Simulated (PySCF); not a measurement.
# CH₅F₂Ge (charge −1): geometry relaxation

- system: CH₅F₂Ge, charge −1, SMILES [CH3][GeH2-]([F])[F]
- method: PBE0-D3(BJ)/ma-def2-SVP geometry optimisation, gas phase (PySCF 2.14.0)

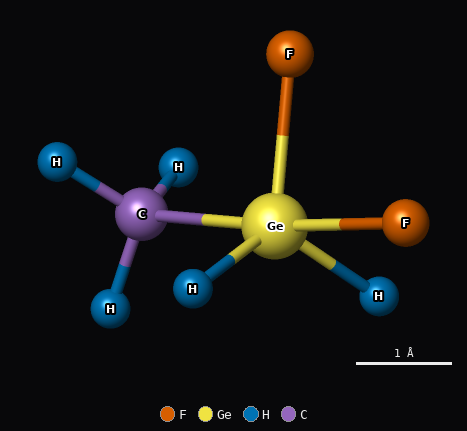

**Figure 1.** The structure as given in the input (ball-and-stick view, seen at a tilt). Sticks mark near contacts. Bond lengths as drawn: C–Ge 2.04 Å, C–H 1.09 Å, F–Ge 1.82 to 2.00 Å and Ge–H 1.54 Å.

The input:
```
{"job": {"xc": "PBE0", "basis": "ma-def2-SVP", "d3": "d3bj", "grid": 1, "kind": "geom"}, "charge": -1, "multiplicity": 1}
F     -1.121718     1.210019    -0.316028
Ge    -0.155770    -0.277944     0.079236
F      1.412490     0.924499    -0.216836
H      0.415230    -0.367505     1.502250
H      0.434971    -1.034743    -1.118508
C     -1.851370    -1.385535     0.347183
H     -2.461892    -1.426540    -0.553441
H     -1.601570    -2.414137     0.610827
H     -2.484035    -0.995690     1.143505
```

The first line tells a small driver script what to run in PySCF; the rest is the geometry in Å.

Command:
```bash
OMP_NUM_THREADS=1 python <driver script> task.json out
```

The program's output:
```
step   0  E = -2316.96186771  max force = 0.016606
step   1  E = -2316.96372985  max force = 0.010696
step   2  E = -2316.96458835  max force = 0.004783
step   3  E = -2316.96469535  max force = 0.005337
step   4  E = -2316.96487183  max force = 0.001679
step   5  E = -2316.96490524  max force = 0.000647
step   6  E = -2316.96492882  max force = 0.000576
step   7  E = -2316.96493715  max force = 0.000681
step   8  E = -2316.96493806  max force = 0.000350
optimisation converged
```

Trajectory as extended XYZ (Å, eV, eV/Å), 9 frames, from step=0 to step=8:
```
9
Properties=species:S:1:pos:R:3:forces:R:3 step=0 energy=-63047.74378
F    -1.1217    1.2100   -0.3160   -0.1560  -0.1685   0.0631
Ge   -0.1558   -0.2779    0.0792    0.1895   0.8539  -0.2251
F     1.4125    0.9245   -0.2168   -0.3216  -0.3040   0.0754
H     0.4152   -0.3675    1.5023    0.0536  -0.1812   0.3893
H     0.4350   -1.0347   -1.1185    0.0662  -0.3637  -0.2588
C    -1.8514   -1.3855    0.3472    0.3200   0.2948  -0.0676
H    -2.4619   -1.4265   -0.5534   -0.2132   0.0575  -0.4952
H    -1.6016   -2.4141    0.6108    0.2707  -0.4724   0.1252
H    -2.4840   -0.9957    1.1435   -0.2091   0.2836   0.3937
9
Properties=species:S:1:pos:R:3:forces:R:3 step=1 energy=-63047.79445
F    -1.2619    1.1820   -0.2788    0.0614  -0.1175   0.0221
Ge   -0.1296   -0.2359    0.0666   -0.4522  -0.4416   0.1326
F     1.1973    1.0063   -0.2542    0.5500   0.3795  -0.1059
H     0.4677   -0.4474    1.5287   -0.1030   0.0273  -0.2490
H     0.4774   -1.1266   -1.1086   -0.1011   0.1523   0.1956
C    -1.8009   -1.3666    0.3411   -0.0893  -0.0797   0.0214
H    -2.4149   -1.4054   -0.5752    0.0305   0.0321  -0.0105
H    -1.5148   -2.4022    0.6051    0.0700   0.0116  -0.0035
H    -2.4328   -0.9685    1.1537    0.0338   0.0360  -0.0029
9
Properties=species:S:1:pos:R:3:forces:R:3 step=2 energy=-63047.81781
F    -1.2739    1.1684   -0.2781    0.2460  -0.0094  -0.0001
Ge   -0.1369   -0.2386    0.0676   -0.2156  -0.1080   0.0170
F     1.2549    1.0003   -0.2564    0.0067   0.0613  -0.0072
H     0.4526   -0.4510    1.5129   -0.0130   0.0572  -0.0585
H     0.4634   -1.1175   -1.0955   -0.0247   0.0714   0.0269
C    -1.8078   -1.3647    0.3423   -0.0355  -0.0971   0.0231
H    -2.4187   -1.4006   -0.5759    0.0104   0.0094   0.0034
H    -1.5114   -2.3979    0.6053    0.0124   0.0071  -0.0013
H    -2.4347   -0.9627    1.1563    0.0135   0.0082  -0.0034
9
Properties=species:S:1:pos:R:3:forces:R:3 step=3 energy=-63047.82072
F    -1.2091    1.1986   -0.2795   -0.0735  -0.1305   0.0175
Ge   -0.1445   -0.2523    0.0673   -0.0272   0.2745  -0.0259
F     1.2665    0.9994   -0.2602    0.0354  -0.1584   0.0253
H     0.4419   -0.4453    1.5028    0.0347  -0.0049   0.0775
H     0.4511   -1.1206   -1.0890    0.0305  -0.0233  -0.0799
C    -1.8222   -1.3716    0.3443    0.0242   0.0327  -0.0123
H    -2.4312   -1.4050   -0.5746   -0.0120  -0.0103   0.0060
H    -1.5214   -2.4035    0.6079   -0.0051   0.0298  -0.0084
H    -2.4436   -0.9642    1.1594   -0.0069  -0.0096   0.0002
9
Properties=species:S:1:pos:R:3:forces:R:3 step=4 energy=-63047.82552
F    -1.2232    1.1882   -0.2777    0.0307  -0.0230  -0.0073
Ge   -0.1449   -0.2501    0.0671   -0.0139   0.0863   0.0071
F     1.2826    0.9724   -0.2560    0.0105  -0.0051  -0.0026
H     0.4471   -0.4370    1.5059   -0.0221  -0.0197   0.0413
H     0.4554   -1.1125   -1.0968   -0.0302  -0.0304  -0.0393
C    -1.8244   -1.3663    0.3438    0.0372  -0.0111  -0.0006
H    -2.4347   -1.4007   -0.5743   -0.0036  -0.0012  -0.0001
H    -1.5244   -2.3980    0.6070   -0.0078   0.0041  -0.0014
H    -2.4459   -0.9601    1.1593   -0.0009   0.0002   0.0029
9
Properties=species:S:1:pos:R:3:forces:R:3 step=5 energy=-63047.82643
F    -1.2157    1.1902   -0.2830    0.0333   0.0082  -0.0048
Ge   -0.1426   -0.2484    0.0678    0.0009  -0.0067  -0.0060
F     1.2922    0.9637   -0.2547   -0.0066  -0.0178   0.0119
H     0.4391   -0.4483    1.5124   -0.0036   0.0158  -0.0041
H     0.4432   -1.1213   -1.0999   -0.0105   0.0131  -0.0070
C    -1.8237   -1.3601    0.3437   -0.0034  -0.0128   0.0053
H    -2.4347   -1.3940   -0.5740   -0.0046   0.0017  -0.0012
H    -1.5258   -2.3923    0.6063    0.0009  -0.0018   0.0014
H    -2.4444   -0.9539    1.1598   -0.0063   0.0004   0.0045
9
Properties=species:S:1:pos:R:3:forces:R:3 step=6 energy=-63047.82707
F    -1.1969    1.1968   -0.2861    0.0080   0.0186  -0.0072
Ge   -0.1416   -0.2512    0.0675    0.0214  -0.0296   0.0011
F     1.3098    0.9433   -0.2505   -0.0061  -0.0117   0.0043
H     0.4348   -0.4503    1.5144   -0.0049   0.0060  -0.0075
H     0.4324   -1.1274   -1.1040   -0.0027   0.0163  -0.0004
C    -1.8289   -1.3544    0.3437   -0.0074   0.0004   0.0077
H    -2.4406   -1.3870   -0.5736   -0.0035   0.0025  -0.0012
H    -1.5335   -2.3874    0.6062    0.0006  -0.0024   0.0010
H    -2.4480   -0.9469    1.1606   -0.0053  -0.0001   0.0021
9
Properties=species:S:1:pos:R:3:forces:R:3 step=7 energy=-63047.82730
F    -1.1663    1.2071   -0.2909   -0.0164   0.0145   0.0002
Ge   -0.1387   -0.2573    0.0674    0.0241  -0.0350  -0.0075
F     1.3371    0.9089   -0.2469    0.0003   0.0054   0.0102
H     0.4264   -0.4599    1.5178    0.0077   0.0020  -0.0038
H     0.4217   -1.1334   -1.1099   -0.0067  -0.0035   0.0056
C    -1.8383   -1.3440    0.3444   -0.0062   0.0132  -0.0030
H    -2.4511   -1.3731   -0.5725   -0.0024   0.0017   0.0005
H    -1.5488   -2.3789    0.6064   -0.0018  -0.0002  -0.0004
H    -2.4544   -0.9337    1.1624    0.0013   0.0020  -0.0018
9
Properties=species:S:1:pos:R:3:forces:R:3 step=8 energy=-63047.82732
F    -1.1564    1.2094   -0.2915   -0.0095   0.0055  -0.0002
Ge   -0.1365   -0.2609    0.0672    0.0095  -0.0180   0.0048
F     1.3464    0.8978   -0.2410   -0.0005   0.0031  -0.0066
H     0.4288   -0.4638    1.5173   -0.0008  -0.0114  -0.0016
H     0.4150   -1.1403   -1.1115    0.0075   0.0038   0.0021
C    -1.8418   -1.3390    0.3436   -0.0049   0.0111   0.0031
H    -2.4551   -1.3657   -0.5731    0.0008   0.0033   0.0004
H    -1.5567   -2.3752    0.6055   -0.0032   0.0003  -0.0007
H    -2.4561   -0.9265    1.1618    0.0011   0.0023  -0.0013
```

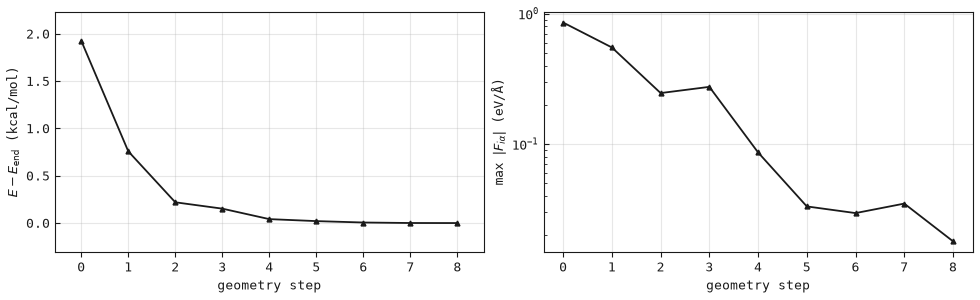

**Figure 2.** Progress of the relaxation, step by step (steps are counted from 0).

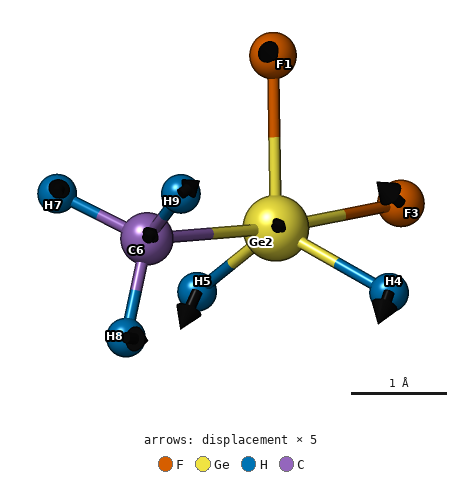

**Figure 3.** The starting structure with the displacements as black arrows, magnified 5 times (ball-and-stick view, seen at a tilt). The two geometries are laid on each other by the best rigid fit. Over 8 geometry steps the energy falls by 1.93 kcal/mol. Largest force component: 0.85 eV/Å at the start, 0.018 eV/Å at the end. H5 moves most after the best rigid fit: 0.094 Å. Largest moves by element: H 0.094 Å, F 0.084 Å, C 0.039 Å, Ge 0.030 Å. Distances before and after: Ge2–F3 1.998 → 1.907 Å, Ge2–H4 1.536 → 1.570 Å, C6–H8 1.091 → 1.106 Å, C6–H7 1.089 → 1.103 Å. Among the angles that change: F1–Ge2–H5 116.0° → 120.0°, F3–Ge2–H4 83.1° → 87.0°, H4–Ge2–H5 123.4° → 119.6°. (Atoms are counted from 1 in the order of the input.)

Summary:

```csv
quantity,value
outcome,converged
total energy,−2316.964938 hartree
point group,Cs
hardware,"1 CPU thread, shared host"
wall time,41 s
peak memory,0.46 GiB
```

Hardware used: one thread of Arm Neoverse V1. The machine was shared with other jobs.
